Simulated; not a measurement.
# Zn₃GaNO₃ seen along its three axes

Zn₃GaNO₃ in the trigonal space group P3m1, a = 3.253 Å and c = 10.368 Å. This is the relaxed structure, by PBEsol.

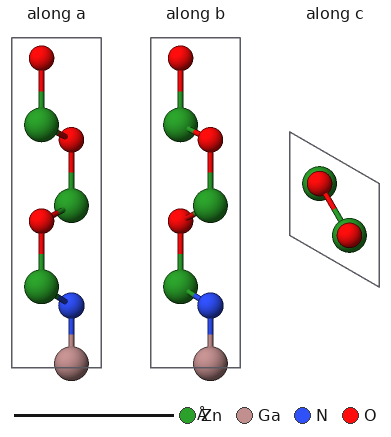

Down c the outline of the cell is a rhombus with angles of 60° and 120°, 3.25 Å on a side. The other two views show the cell's height c = 10.37 Å.

Atoms that lie behind one another merge in such a view: the 8 balls drawn show at 8 places down a, 8 places down b and 2 places down c.

The structure was constructed for the calculation and doesn't come from an experiment.

Measured cost: 68 s on 4 threads of Arm Neoverse V1, shared host (cell relaxation, PBEsol, Zn3GaNO3, 8 atoms, k-mesh 12×12×4, cutoff 420 eV).
